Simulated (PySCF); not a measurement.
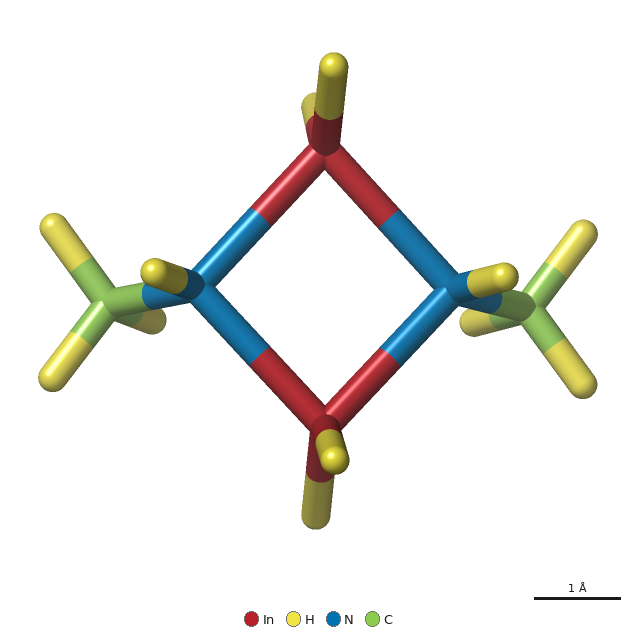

Stick drawing of a structure.

Computed geometry: PBE0-D3(BJ)/def2-SVP optimisation. No frequency run is at hand to confirm it as a minimum.

Q: Which formula does it have?

A: C₂H₁₂In₂N₂, 18 atoms: 2 carbon, 12 hydrogen, 2 indium and 2 nitrogen.

Q: Count the bonded pairs by element.

A: 6 C–H, 4 In–H, 4 In–N, 2 C–N, 2 N–H. Sticks follow a distance rule.

Q: What is the point group of this geometry?

A: C2v.

Time and hardware: the PBE0-D3(BJ)/def2-SVP geometry optimisation behind this took 5.5 min of wall time on one thread of Arm Neoverse V1. Shared host.
